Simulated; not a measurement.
# Where Sc sits on Ru(0001)

Sc atoms on one face of a Ru(0001) slab of four planes, one for every four atoms of the outermost plane. The atoms were relaxed with RPBE. Deeper planes are drawn paler.

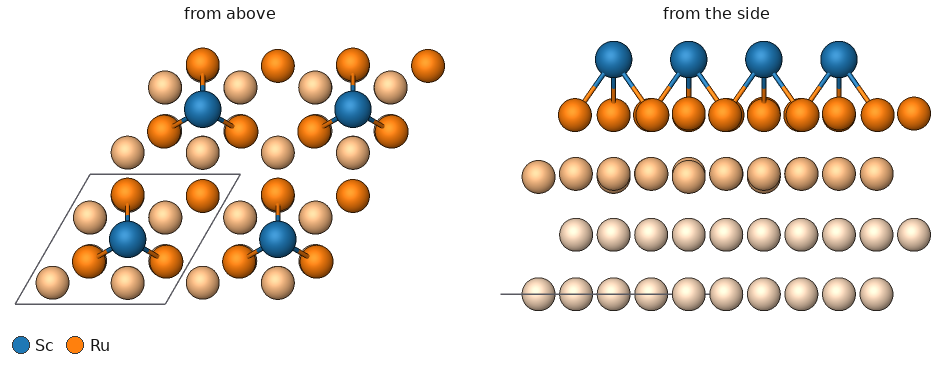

Each Sc sits in a hollow between three atoms, 1.99 Å above the outermost plane of Ru, with Sc–Ru distances of 2.56 Å. No atom of the second plane lies below it, which makes it the fcc hollow. Whether another site would be lower in energy isn't told by this run.

The run (relaxation of atoms and DOS, RPBE, ScRu16, 17 atoms, k-mesh 7×7×1, cutoff 420 eV) took 8.3 min on 4 threads of Arm Neoverse N1, shared host.
